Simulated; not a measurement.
## Electronic structure of ClFHOSV (SMILES [OH][V]([F])(=[S])[Cl]) in real space

```xyz
6

O    -0.4338   -0.0232    1.5688
V     0.2821   -0.1608   -0.2458
F     2.1464   -0.4719   -0.1204
S    -0.5014   -1.6773   -1.1874
Cl   -0.0888    1.8021   -1.4696
H    -1.3623    0.4672    1.4081
```

Computed with SCF B97M-V, Gaussian basis.

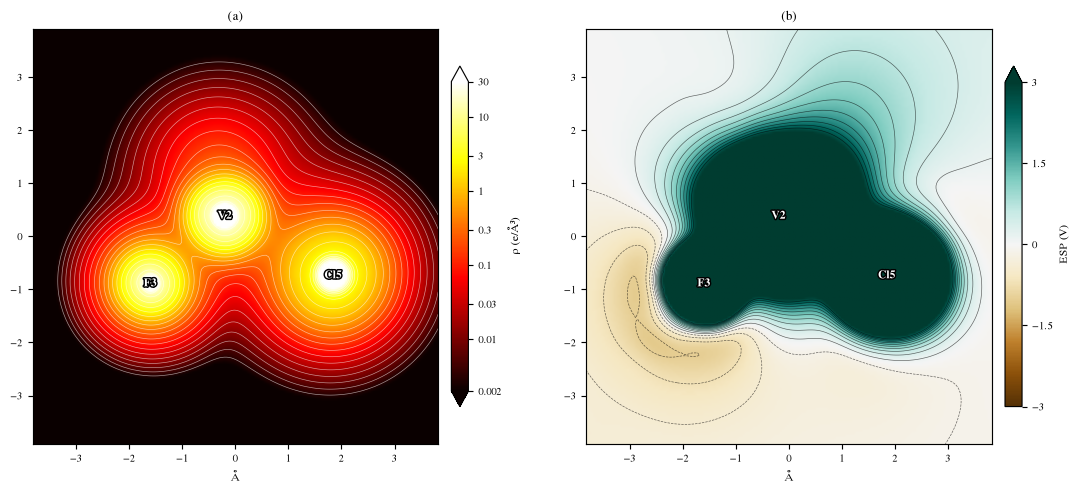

Figure 1. (a) electron density; (b) electrostatic potential on the plane of atoms F3, V2 and Cl5.

Q: What does the map show?

A:
- Atoms in the plane: V, F and Cl.
- V–F (1.89 Å): the density is about 0.7 e/Å³ at the midpoint.
- V–Cl (2.34 Å): the density is about 0.5 e/Å³ at the midpoint.
- In this plane, outside the dense part of the molecule, the potential is most negative (−1.1 V) near F3.

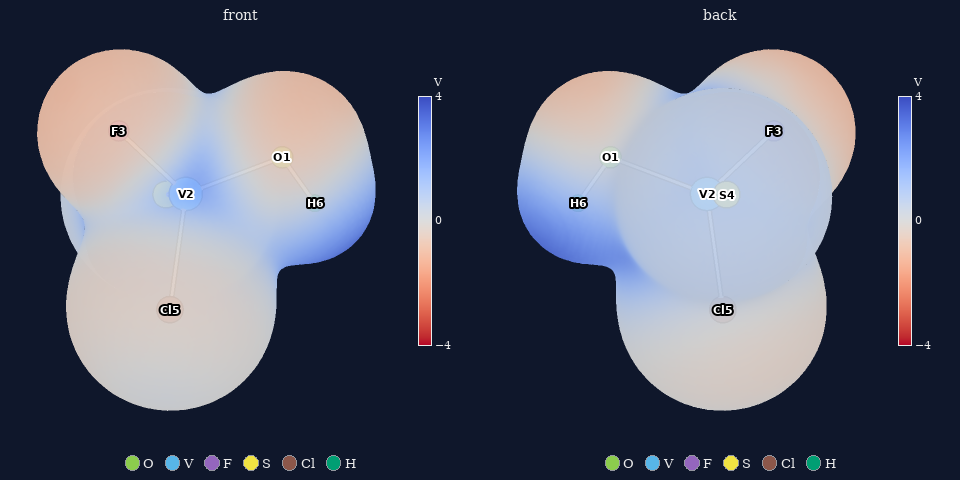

Figure 2. The electrostatic potential painted on the density surface at 0.002 e/bohr³, seen from the front and from behind; red is negative and blue positive.

Q: Where is the surface potential most negative and most positive?

A: The most negative region (about −1.0 V) lies over F3, the most positive (about +3.1 V) over H6.

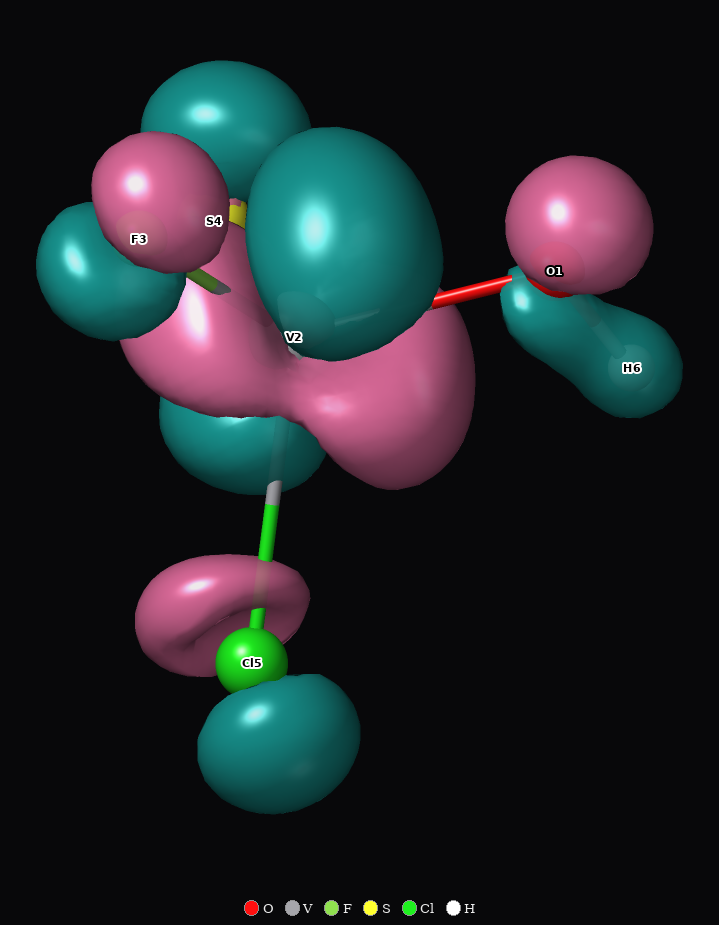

Figure 3. The LUMO at ±0.1 Å⁻³ᐟ² (teal and pink are the two phases), seen across its widest extent.

Q: Where does this orbital lie, and at what energy?

A: Its weight (Hirshfeld) is mainly on V2 (about 75 %) and F3 (about 5 %). Its energy is −5.75 eV.

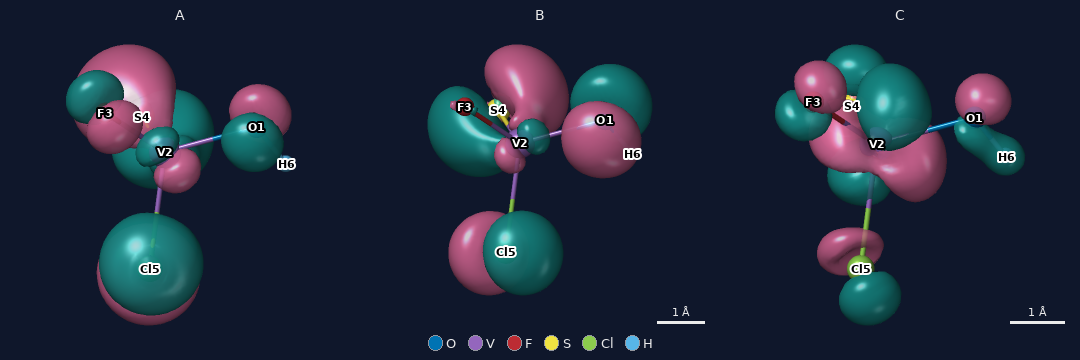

Figure 4. Three frontier orbitals at ±0.1 Å⁻³ᐟ² (teal and pink are the two phases), in no order.

Q: Order the three orbitals by energy and name them.

A: A is the HOMO−1 (−8.35 eV). Its weight (Hirshfeld) is mainly on S4 (about 35 %), Cl5 (about 35 %), V2 (about 15 %), F3 (about 10 %) and O1 (about 5 %); largely a combination of lone pairs on S4, Cl5, F3 and O1. B is the HOMO (−8.02 eV). It lies mainly on O1 (about 35 %), S4 (about 35 %), Cl5 (about 20 %) and V2 (about 10 %); largely a combination of lone pairs on O1, S4 and Cl5. C is the LUMO (−5.75 eV). Its weight (Hirshfeld) is mainly on V2 (about 75 %) and F3 (about 5 %).

Q: What is the HOMO–LUMO gap?

A: 2.27 eV between the orbital energies.

Cost: the run behind this (6 atoms in its input) took 21 s of wall time on one thread of Arm Neoverse V2. The host was shared, and the program was a development build.
